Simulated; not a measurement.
# 5 HF + 6 CH3Cl in a periodic box: molecular dynamics, part 3 of 3

The plan is to see how the packed molecules move, order and perhaps react. The start is relaxed first. Runs: 250 steps of 0.5 fs under a Langevin thermostat at 350 K; 370 steps of 0.5 fs at constant energy, with velocities drawn for 350 K. The molecules were packed at random to 0.927 g/cm³.

DFT PBE, plane waves, PAW, scalar-relativistic, no spin polarisation. Earlier steps stand in the parts before.

## 8. Run 2

370 steps of 0.5 fs at constant energy, with velocities drawn for 350 K, starting from the last frame of an earlier run, with new velocities.

input.yaml

```yaml
accuracy: low
crystal:
  lattice:
    - [8.971101, 0.0, 0.0]
    - [0.0, 8.971101, 0.0]
    - [0.0, 0.0, 8.971101]
  atoms:
    - { symbol: F, position: [0.34756434, 0.85444863, 0.93376368] }
    - { symbol: H, position: [0.41701562, 0.85154756, 0.85363263] }
    - { symbol: F, position: [0.40153018, 0.13670027, 0.96936377] }
    - { symbol: H, position: [0.36644925, 0.03171416, 0.95108237] }
    - { symbol: F, position: [0.0785306, 0.89714854, 0.6678619] }
    - { symbol: H, position: [0.13682088, 0.98088562, 0.65134435] }
    - { symbol: F, position: [0.38066487, 0.93639893, 0.38953702] }
    - { symbol: H, position: [0.45157503, 0.85237583, 0.36110665] }
    - { symbol: F, position: [0.92064831, 0.33030969, 0.66692049] }
    - { symbol: H, position: [0.9591259, 0.33918594, 0.76663869] }
    - { symbol: C, position: [0.93507593, 0.7501012, 0.11883036] }
    - { symbol: Cl, position: [1.05596933, 0.83127193, 0.24322436] }
    - { symbol: H, position: [0.83268106, 0.81960281, 0.13233875] }
    - { symbol: H, position: [0.96947441, 0.77104578, 4.155e-05] }
    - { symbol: H, position: [0.9196474, 0.62522074, 0.13657774] }
    - { symbol: C, position: [0.66867573, 0.89427826, 0.62490034] }
    - { symbol: Cl, position: [0.6549986, 0.90838418, 0.82513734] }
    - { symbol: H, position: [0.605591, 0.98859737, 0.56937197] }
    - { symbol: H, position: [0.79663663, 0.90492701, 0.61055649] }
    - { symbol: H, position: [0.62569971, 0.78718431, 0.58984503] }
    - { symbol: C, position: [0.1831758, 0.45474866, -0.01876965] }
    - { symbol: Cl, position: [-0.01961542, 0.40098829, -0.0017013] }
    - { symbol: H, position: [0.19572246, 0.50722989, 0.08639049] }
    - { symbol: H, position: [0.24374447, 0.34643434, -0.04606525] }
    - { symbol: H, position: [0.18522903, 0.52432757, -0.11192667] }
    - { symbol: C, position: [0.52434058, 0.61777033, 0.14315436] }
    - { symbol: Cl, position: [0.58729954, 0.71165397, 0.31284314] }
    - { symbol: H, position: [0.40111003, 0.60993807, 0.1571766] }
    - { symbol: H, position: [0.56396202, 0.67102217, 0.04409397] }
    - { symbol: H, position: [0.54128226, 0.49789833, 0.14862896] }
    - { symbol: C, position: [0.5593353, 0.42400262, 0.63145495] }
    - { symbol: Cl, position: [0.44564331, 0.56316737, 0.7187825] }
    - { symbol: H, position: [0.49510261, 0.39134532, 0.53597143] }
    - { symbol: H, position: [0.65328493, 0.48178142, 0.59490178] }
    - { symbol: H, position: [0.58089745, 0.33335103, 0.71154773] }
    - { symbol: C, position: [0.81018385, 0.14528488, 0.31905274] }
    - { symbol: Cl, position: [0.70523863, 0.26572635, 0.189504] }
    - { symbol: H, position: [0.73516607, 0.05137913, 0.3484649] }
    - { symbol: H, position: [0.90565084, 0.09703514, 0.25480657] }
    - { symbol: H, position: [0.84512428, 0.213367, 0.41900367] }
basis:
  ecutwfc: 420.0
kpoints:
  mp_grid: { grid: [1, 1, 1] }
hamiltonian:
  xc: pbe
scf:
  occupations: { method: fermi_dirac, width: 0.02 }
  lower_state_search: "off"
md:
  timestep: 0.5
  n_steps: 370
  ensemble: nve
  temperature: 350.0
  initial_velocities: maxwell_boltzmann
  seed: 164029
```

On the command line:

```
$ dft run input.yaml --threads 1 --pin off --max-ram 3072MiB --backend cpu --events-out ev --progress --plain --runs-dir out
```

Output, shortened:

```text
Warning: md: disabling space-group detection — thermal motion breaks the input geometry's symmetry, so no spatial operation reduces the k-mesh or symmetrises the density; time reversal is kept, so that k and −k are solved as one point where they differ and the mesh holds both, and exact [...]
Warning: RAYON_NUM_THREADS=1 ignored (pool sized by the plan → 1); use --threads N
[...]
Pseudopotentials: kind: paw
Pseudopotential: F, paw, valence charge 7, recommended cutoff 420 eV (normal), F.paw
Pseudopotential: H, paw, valence charge 1, recommended cutoff 420 eV (normal), H.paw
[...]
md step     4: t =     2.00 fs  T =   367.6 K  F+E_penalty+E_count = -12396.59411643 eV  E_kin = 1.853084 eV  conserved = -12394.74103244 eV  (7 SCF iters)
[...]
md step     6: t =     3.00 fs  T =   387.7 K  F+E_penalty+E_count = -12396.69813023 eV  E_kin = 1.954341 eV  conserved = -12394.74378895 eV  (4 SCF iters)
[...]
md step     8: t =     4.00 fs  T =   381.6 K  F+E_penalty+E_count = -12396.66701821 eV  E_kin = 1.923494 eV  conserved = -12394.74352390 eV  (4 SCF iters)
md step     9: t =     4.50 fs  T =   368.6 K  F+E_penalty+E_count = -12396.59974033 eV  E_kin = 1.858115 eV  conserved = -12394.74162509 eV  (4 SCF iters)
```

## 9. The output, continued: dynamics from the last frame of the run before

Output, continued, shortened:

```text
md step    10: t =     5.00 fs  T =   355.7 K  F+E_penalty+E_count = -12396.53257721 eV  E_kin = 1.793014 eV  conserved = -12394.73956315 eV  (7 SCF iters)
[...]
md step    24: t =    12.00 fs  T =   354.8 K  F+E_penalty+E_count = -12396.53067102 eV  E_kin = 1.788369 eV  conserved = -12394.74230194 eV  (4 SCF iters)
[...]
  atom   4  H     -0.74221769     1.09200244     1.46852431
  atom   5  F      1.67410803     0.87360851    -0.59123882
  atom   6  H     -1.57548828    -0.85125014     0.58485823
  atom   7  F      0.20640354     0.68323002     0.53275226
  atom   8  H     -0.30424553    -0.72647897    -0.54395740
[...]
--- MD trajectory: 370 steps, t = 0.0 → 185.0 fs ---
  final state: T = 394.2 K   F+E_penalty+E_count = -12396.72928713 eV   E_kin = 1.987382 eV
  conserved energy: peak-to-peak 6.447e-3 eV (1.612e-4 eV/atom) over 185.0 fs
```

It took 22 min on 1 thread of Arm Neoverse V1, shared host; peak memory 0.62 GiB.

## 10. The trajectory

The trajectory, every 19 steps (energies from step 0); msd is the mean square displacement from the start, the centre of mass held:

```
time (fs)  T (K)  potential energy change (meV/atom)  total energy change (meV/atom)  msd H (Å²)  msd C (Å²)  msd F (Å²)  msd Cl (Å²)
      0.0    350                                 0.0                            0.00       0.000       0.000       0.000        0.000
      9.5    344                                 0.8                            0.00       0.051       0.005       0.003        0.002
     19.0    333                                 2.2                            0.02       0.127       0.012       0.010        0.007
     28.5    355                                -0.6                           -0.02       0.218       0.017       0.020        0.013
     38.0    345                                 0.6                           -0.03       0.312       0.029       0.035        0.022
     47.5    351                                -0.1                           -0.02       0.412       0.042       0.055        0.034
     57.0    332                                 2.3                            0.00       0.553       0.060       0.078        0.052
     66.5    360                                -1.3                            0.00       0.684       0.082       0.102        0.072
     76.0    363                                -1.7                           -0.04       0.834       0.117       0.127        0.092
     85.5    327                                 2.8                           -0.03       0.988       0.155       0.152        0.114
     95.0    361                                -1.5                           -0.04       1.101       0.189       0.177        0.139
    104.5    390                                -5.1                           -0.08       1.219       0.236       0.205        0.169
    114.0    389                                -4.9                           -0.07       1.329       0.297       0.237        0.200
    123.5    353                                -0.3                           -0.01       1.440       0.364       0.271        0.230
    133.0    346                                 0.5                            0.01       1.573       0.427       0.302        0.263
    142.5    347                                 0.4                           -0.02       1.653       0.492       0.336        0.298
    152.0    379                                -3.7                           -0.04       1.796       0.552       0.372        0.340
    161.5    397                                -6.0                           -0.07       1.921       0.620       0.408        0.386
    171.0    394                                -5.6                           -0.01       2.083       0.700       0.444        0.428
    180.5    405                                -6.9                           -0.02       2.315       0.772       0.483        0.472
    185.0    394                                -5.6                           -0.04       2.339       0.810       0.507        0.496
```

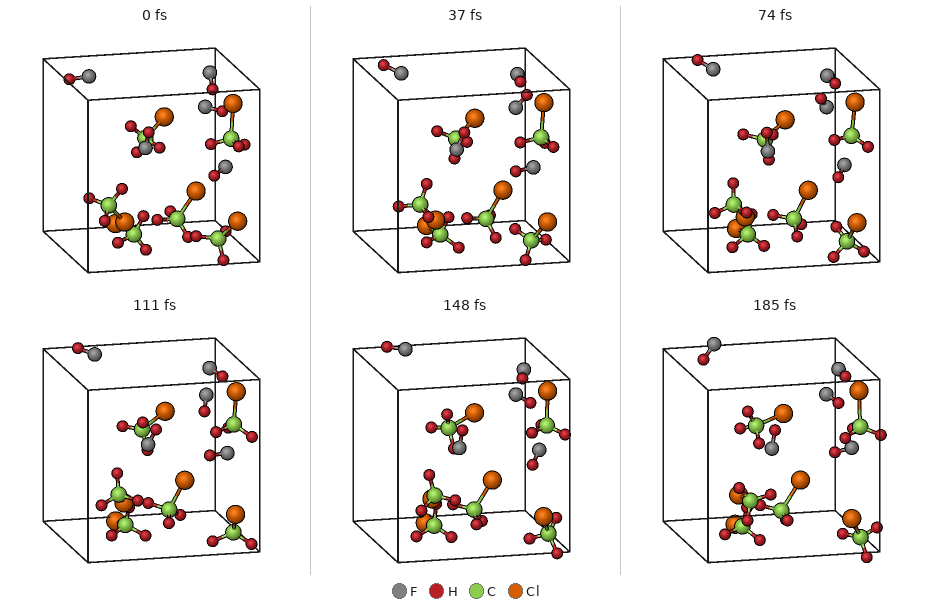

The system at six times, viewed slightly off an axis. Each atom of the cell is drawn once. Atoms are followed across the cell's faces. Sticks are the contacts of the first frame, kept unless stretched by 40 %.

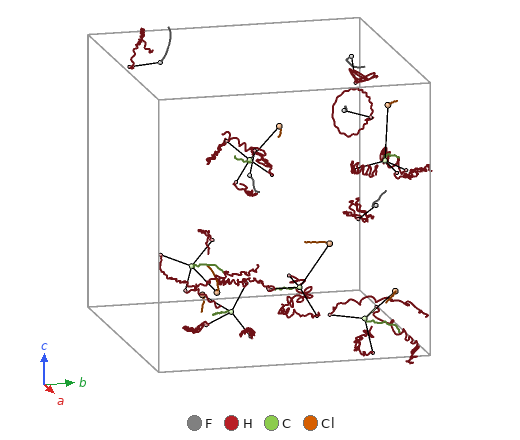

The track of every atom over the whole run, drawn from its starting place (pale balls).

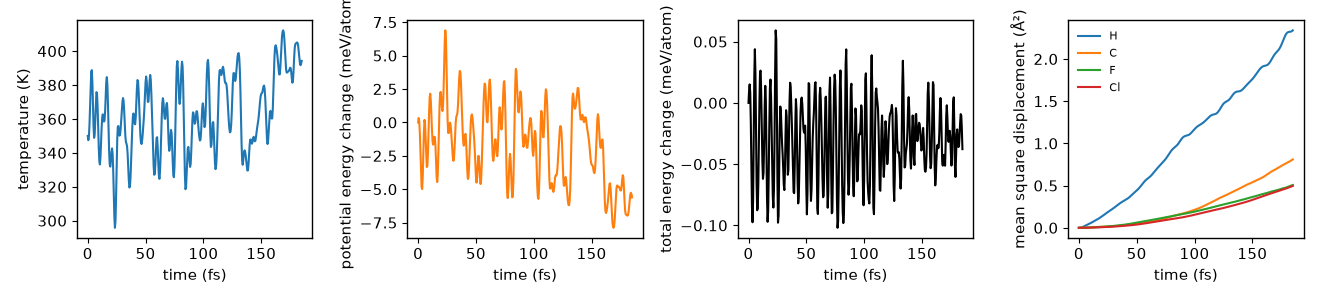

Time series of the run, each on its own scale.

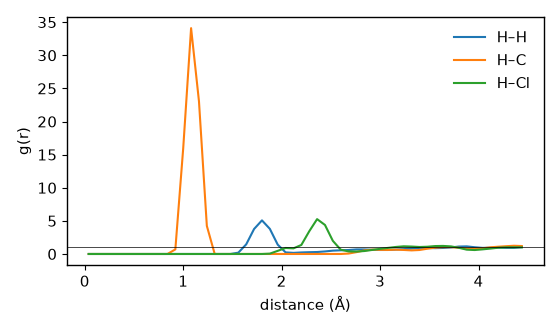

Pair distribution functions over the second half of the run, in bins of 0.08 Å, lightly smoothed, out to 4.5 Å.

First peaks of g(r) (not always the tallest), and, where a minimum follows, the mean number of second-named atoms round a first-named one up to the next minimum:

| pair | peak (Å) | height | minimum (Å) | neighbours |
| --- | --- | --- | --- | --- |
| H–H | 1.80 | 5.1 | 2.12 | 1.6 |
| H–C | 1.08 | 34.1 | 1.32 | 0.8 |
| H–Cl | 2.36 | 5.3 | 2.76 | 0.9 |

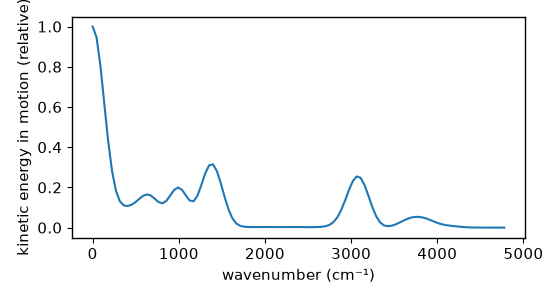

Power spectrum of the mass-weighted velocities; a run of 185 fs resolves no finer than about 360 cm⁻¹.

## 11. Frames from the trajectory

Positions (Å) and forces (eV/Å):

```xyz
40
Lattice="8.971 0.000 0.000 0.000 8.971 0.000 0.000 0.000 8.971" Properties=species:S:1:pos:R:3:forces:R:3 pbc="T T T" time_fs=92.5 T=357 dE=-0.0362
F     3.170    7.581    8.176   -0.022   -0.168   -0.026
H     4.101    7.478    7.990    0.002    0.331   -0.021
F     3.880    1.412    9.245    1.128    2.332   -1.385
H     3.499    0.730    9.669   -1.245   -2.320    1.371
F     0.542    8.165    5.994    0.716   -0.733   -0.062
H     1.251    7.531    5.913   -0.746    0.774    0.106
F     2.914    8.559    3.509    0.779   -2.308   -0.109
H     3.171    7.601    3.385   -0.323    2.278    0.192
F     8.311    3.079    5.743    0.096    0.060    0.314
H     8.461    3.236    6.686   -0.078   -0.074   -0.453
C     8.478    7.348    0.948   -1.467    0.595   -1.878
Cl    9.745    7.313    2.118    0.367   -0.027    0.776
H     8.572    8.255    0.282    0.081   -0.820    0.571
H     8.499    6.449    0.330    0.337   -0.064   -0.208
H     7.441    7.346    1.337    0.489    0.188    0.559
C     5.842    8.108    5.715   -2.663   -1.155    1.607
Cl    6.037    8.259    7.524    0.416   -0.587   -0.181
H     4.762    8.311    5.673    0.157   -0.123   -0.612
H     6.335    8.922    5.344    1.652    1.878   -1.280
H     6.041    7.133    5.268    0.476   -0.014    0.433
C     1.492    3.777   -0.227   -0.258    0.906    1.526
Cl   -0.368    3.660   -0.380    1.255    0.265   -0.013
H     1.650    3.838    0.915   -0.116   -0.067   -1.756
H     1.913    2.883   -0.642    0.072   -0.777   -0.084
H     1.964    4.639   -0.769   -0.931   -0.352    0.447
C     4.446    5.299    1.186    0.703   -0.334    0.260
Cl    4.956    5.967    2.810   -0.499   -0.155   -0.410
H     3.733    5.975    0.772    0.008    1.248   -0.600
H     5.403    5.154    0.615   -1.116   -0.023    0.295
H     3.795    4.427    1.286    0.806   -0.621    0.481
C     5.069    3.720    5.627    1.032   -0.079    0.454
Cl    4.104    5.062    6.271   -0.337    0.596    0.265
H     5.298    3.953    4.582   -0.214   -0.301   -0.026
H     6.046    3.697    6.187   -0.971   -0.218   -0.405
H     4.445    2.833    5.783    0.397   -0.122   -0.233
C     7.797    1.539    3.029   -0.221   -0.312   -0.437
Cl    6.406    2.371    2.080    1.133   -0.574    0.558
H     7.899    0.479    2.637   -0.121    1.265    0.381
H     8.769    2.101    2.967   -0.990   -0.306   -0.236
H     7.442    1.552    4.068    0.215   -0.081   -0.183
40
Lattice="8.971 0.000 0.000 0.000 8.971 0.000 0.000 0.000 8.971" Properties=species:S:1:pos:R:3:forces:R:3 pbc="T T T" time_fs=185.0 T=394 dE=-0.2245
F     3.142    8.106    8.017    0.234    0.332    0.030
H     4.088    8.216    7.858   -0.127   -0.339   -0.150
F     3.555    1.506    9.828    0.577   -1.160   -1.431
H     3.834    0.878    9.129   -0.742    1.092    1.468
F     0.392    8.188    6.047    1.674    0.874   -0.591
H     1.227    8.605    5.762   -1.575   -0.851    0.585
F     3.243    8.766    3.910    0.206    0.683    0.533
H     2.815    8.003    3.618   -0.304   -0.727   -0.544
F     8.501    3.233    5.471   -0.053   -0.096   -0.561
H     8.352    3.436    6.382    0.170    0.061    0.403
C     8.719    7.801    0.631   -1.036   -0.724    0.256
Cl    9.715    7.086    1.877    1.232   -0.396    0.702
H     9.213    7.996   -0.307    0.358   -0.579   -0.510
H     7.868    7.098    0.648    0.100    0.465   -0.870
H     8.391    8.739    0.996   -0.563    1.114    0.510
C     6.161    8.447    5.726    0.733    0.353   -0.315
Cl    6.043    8.416    7.567    0.405    0.098   -0.855
H     5.167    8.333    5.396   -1.519    0.204   -0.356
H     6.568    9.424    5.328   -0.130   -1.026    0.769
H     6.649    7.545    5.308    0.478    0.447    0.713
C     1.356    3.556   -0.305    0.739    0.301   -2.486
Cl   -0.443    3.643   -0.638    0.726    0.195    0.456
H     1.529    3.752    0.712   -0.088    0.254    1.579
H     1.723    2.553   -0.573   -0.346    0.136    0.130
H     1.969    4.305   -0.923   -1.243   -0.758    0.564
C     4.437    4.788    1.172   -0.921   -0.151    1.018
Cl    4.548    5.754    2.726   -0.507   -0.088   -0.154
H     3.663    5.218    0.503    0.804    0.208    0.185
H     5.476    4.838    0.907    0.259   -0.260   -1.042
H     4.111    3.762    1.439    0.409    0.414   -0.048
C     4.806    3.369    5.768    0.671   -2.106    0.074
Cl    4.218    4.957    6.159    0.072    0.810    0.304
H     5.660    3.305    5.056   -0.818    0.622   -0.154
H     5.234    2.828    6.639   -0.399    0.554    0.195
H     3.931    2.768    5.454    0.443    0.165   -0.298
C     8.369    2.143    2.792   -2.707    0.943    1.191
Cl    6.464    2.031    2.644    1.565   -0.129    0.045
H     8.754    1.895    1.871    0.817   -0.545   -2.159
H     8.541    3.162    3.092    0.181    0.475   -0.013
H     8.658    1.486    3.568    0.227   -0.866    0.828
```

Reading of run 2. The temperature starts at 350 K and averages 372 K in the second half, where it ranges from 330 to 412 K; the start was no minimum (force components up to 3.0 eV/Å), and the potential energy that it sheds (3 meV/atom) turns into motion. The total energy strays from its start by at most 0.10 meV/atom, 0.2 % of the mean kinetic energy, which is good for a step of 0.5 fs. Over the second half H atoms stand 1.3 Å (root mean square) from where they began, and the farthest move is 3.2 Å.

## 12. What came out

The summary covers parts 1 to 3.

| quantity | value |
| --- | --- |
| relaxation of the start | 13 moves, 2.608 eV lower |
| run 1: length | 250 steps of 0.5 fs |
| run 1: temperature, first and last step | 341 and 299 K |
| run 1: temperature, second half | mean 358 K, from 274 to 424 K |
| run 1: potential energy, second half | +32 meV/atom from this run's first step |
| run 1: mean square displacement, second half | H 0.925, C 0.211, F 0.157, Cl 0.120 Å² |
| run 2: length | 370 steps of 0.5 fs |
| run 2: temperature, first and last step | 350 and 394 K |
| run 2: temperature, second half | mean 372 K, from 330 to 412 K |
| run 2: potential energy, second half | -3 meV/atom from this run's first step |
| run 2: largest change of the total energy | 0.10 meV/atom |
| run 2: mean square displacement, second half | H 1.7, C 0.472, F 0.328, Cl 0.296 Å² |

What this shows: Mean temperatures of the second halves: 358 K, 372 K. In the last run: over the second half H atoms stand 1.3 Å (root mean square) from where they began, and the farthest move is 3.2 Å. Averages from a run of 185 fs with 40 atoms are rough. The nuclei move classically, without zero-point motion, which matters most for hydrogen. Accuracy level and mesh were kept low to afford the steps.
